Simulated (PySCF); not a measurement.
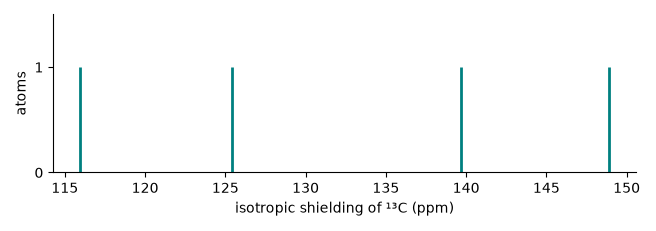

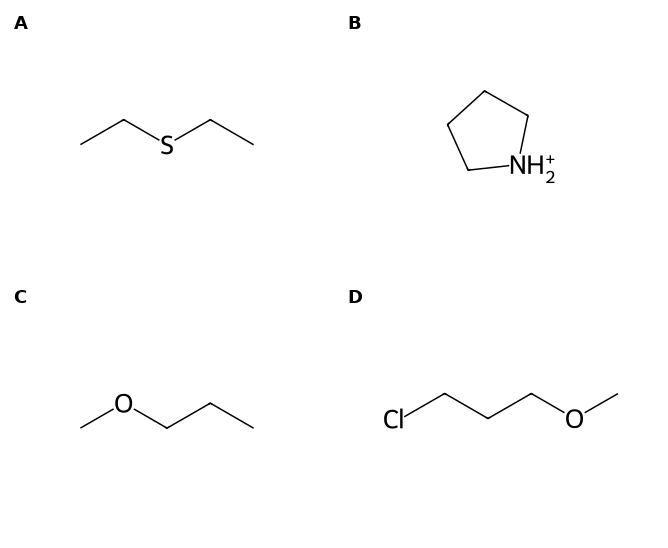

The sticks are computed shieldings of one of the molecules, for one fixed geometry (GFN2-xTB) with near-equal lines merged to their mean. Low shielding means a high chemical shift. Method: GIAO PBE0/pcSseg-1 NMR shielding, non-relativistic, gas phase (PySCF 2.14.0).

### Match the spectrum to a structure.

D, `COCCCCl`. Its 4 C atoms give lines at 115.9, 125.4, 139.7, 148.9 ppm.

Timing: 4 timed runs behind this (PBE0/pcSseg-1 NMR shielding; inputs of 15 atoms) took 11 to 17 s of wall time each, on one thread (processor not recorded).
